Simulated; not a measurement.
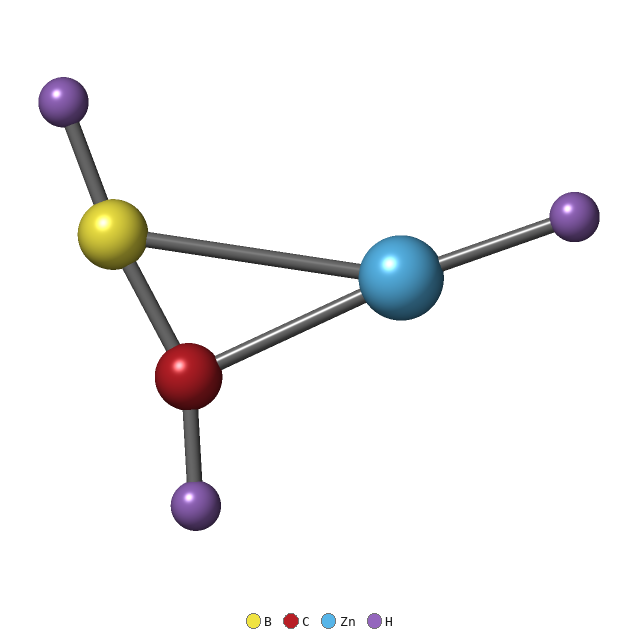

The geometry was computed by an optimisation with PBE0-D4/def2-TZVP. No frequency run is at hand to confirm it as a minimum. Properties computed with RKS PBE0-D4/def2-TZVPP.

Computed properties:

The species is CH3BZn.
- HOMO energy (Kohn–Sham orbital): −6.97 eV
- LUMO energy (Kohn–Sham orbital): −1.39 eV
- HOMO–LUMO gap: 5.58 eV

Cost: the PBE0-D4/def2-TZVPP run behind this (6 atoms in its input) took 2.6 s of wall time on 2 threads of Arm Neoverse V2. The host was shared with other jobs. The program was a development build.
